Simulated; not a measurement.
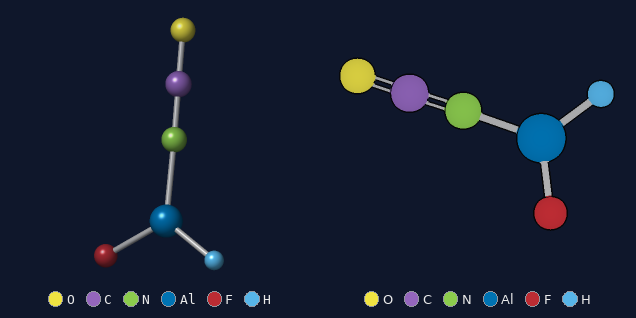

The same structure drawn twice, from different directions.

The geometry was computed by an optimisation with PBE0-D4/def2-TZVP.

What does the picture show?

Formula CHAlFNO. SMILES: `O=C=[N][AlH][F]`. This geometry has Cs symmetry. All atoms lie on one plane. Coordination: 1 C linear; 1 N linear; 1 Al trigonal planar.

More results for the same structure follow; atom numbers are the same in all pictures, views and colours differ.

Charges

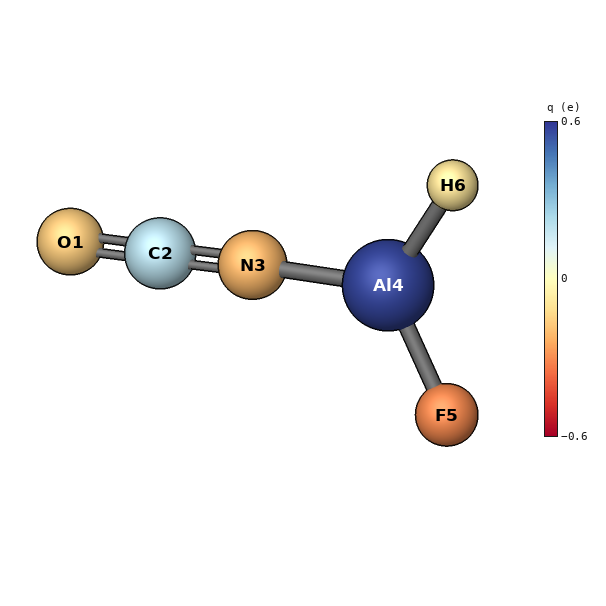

Atoms are coloured by their Mulliken charges. Properties computed with RKS PBE-D4/def2-TZVPP.

> Which atom carries the highest charge (most positive or least negative)?

Al4 (0.56 e).

> And the lowest?

F5 (−0.30 e).

Give the Mulliken charges atom by atom.

| atom | value (e) |
| --- | --- |
| O1 | −0.16 |
| C2 | 0.20 |
| N3 | −0.21 |
| Al4 | 0.56 |
| F5 | −0.30 |
| H6 | −0.09 |

Vibrations

Harmonic vibrations computed with RKS PBE0-D4/def2-TZVP at a stationary point of the same level.

> How many vibrational modes are there, and where do they lie?

12 modes: 43, 84, 249, 489, 570, 645, 657, 664, 869, 1513, 2027, 2405 cm⁻¹.

Dipole moment

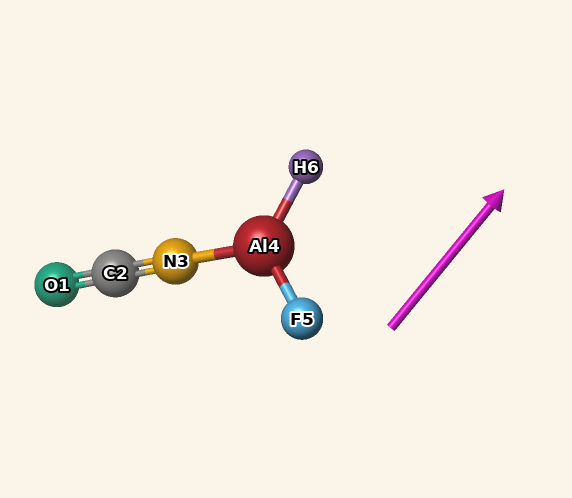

The arrow beside the molecule shows the direction of the dipole moment, from the negative to the positive end (its length means nothing). Level of theory: RKS B3LYP-D4/def2-TZVPP.

> Estimate the dipole moment.

1.67 D; it points from the side of O1 to the side of H6 (the outermost atoms at the two ends).

Mulliken values depend strongly on the basis set and can even reverse the polarity of a bond.

Wall-clock times with 6 atoms in the input: PBE-D4/def2-TZVPP single point, 2.5 s; B3LYP-D4/def2-TZVPP single point, 3.9 s; PBE0-D4/def2-TZVP relaxation, 35 s; PBE0-D4/def2-TZVP vibrational analysis, 80 s. They ran on 2 threads of AMD EPYC 7R13. Launch command: `dft run in.yaml --threads 2 --pin off --events-out ev --progress --plain --max-ram 20480MiB --backend cpu`. Each time covers all that its run computed. The hosts were shared with other jobs. The program was a development build.
